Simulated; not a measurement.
**Si$_{2}$H$_{3}$Cl: single-point calculation**

Si$_{2}$H$_{3}$Cl, computed with PBE0/def2-SVP, RKS, dispersion D4.

The geometry was optimised with PBE0/def2-SVP.

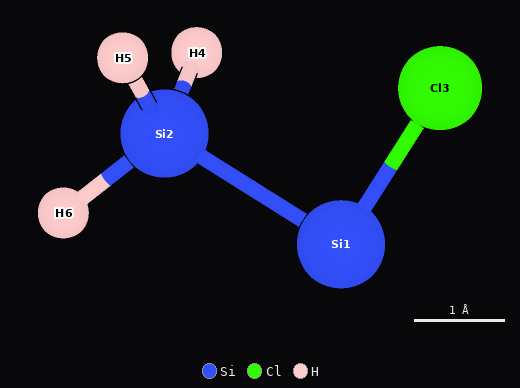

Figure 1. The structure (ball-and-stick view, seen at a tilt; atoms are numbered from 1 in the order of the input). Bond lengths as drawn: Cl–Si 2.11 Å, H–Si 1.50 Å and Si–Si 2.42 Å.

Input file:
```yaml
basis:
  gaussian:
    orbitals: def2-SVP
crystal:
  periodic: [false, false, false]
  atoms:
    - symbol: Si
      position_ang: [-0.417812, -0.333952, -0.882772]
    - symbol: Si
      position_ang: [1.232921, -1.058838, 0.737682]
    - symbol: Cl
      position_ang: [-1.920459, -1.586807, -0.104082]
    - symbol: H
      position_ang: [1.415547, -2.541853, 0.624418]
    - symbol: H
      position_ang: [0.731728, -0.746317, 2.115080]
    - symbol: H
      position_ang: [2.565175, -0.398433, 0.554974]
hamiltonian:
  xc: {name: PBE0}
  dispersion: d4
```

Launch command:
```bash
dft run in.yaml --threads 1 --pin off --max-ram 3480MiB --events-out events.jsonl --progress --plain --runs-dir runs
```

What the program printed:
```
Functional definition: PBE0
  name "PBE0"
  parameter a = 0.25
  parameter kappa = 0.804
  parameter beta = 0.06672455060314922
  exchange = (1 - a)*pbe_x(kappa = kappa, mu = beta*pi^2/3) + a*exact_x
  correlation = pbe_c(beta = beta)
648 factors; integrals over basis functions are off by at most 1.2e-3 eV
mean field evaluation 1: about -28305.8855 eV, gradient 1.2e1 eV
mean field evaluation 2: about -28305.8656 eV, gradient 1.4e1 eV
mean field evaluation 4: about -28306.5092 eV, gradient 7.0e-1 eV
mean field evaluation 8: about -28306.5348 eV, gradient 3.8e-2 eV
mean field -28306.53483812 eV, -1040.2459684425 hartree, gradient 4.0e-5 eV, S^2 0.000000; 0 other end points of the search recorded, 0 dependent functions left out
reference -28306.53486161 eV, -1040.2459693057 hartree; 24, 24 occupied and 45, 45 virtual orbitals, 648 factors
Total energy: -28306.66653817 eV, -1040.2508083301 hartree
```

Results in brief:

```tsv
quantity	value
outcome	converged
total energy	−1040.250808 hartree
SCF energy	−1040.245969 hartree
dispersion energy	−0.004839 hartree
basis functions	69
SCF solution under orbital rotations	stable
hardware	1 thread of AMD EPYC (Zen 5), 32 GiB of memory available, shared host
wall time	0.54 s
peak memory	0.14 GiB
```
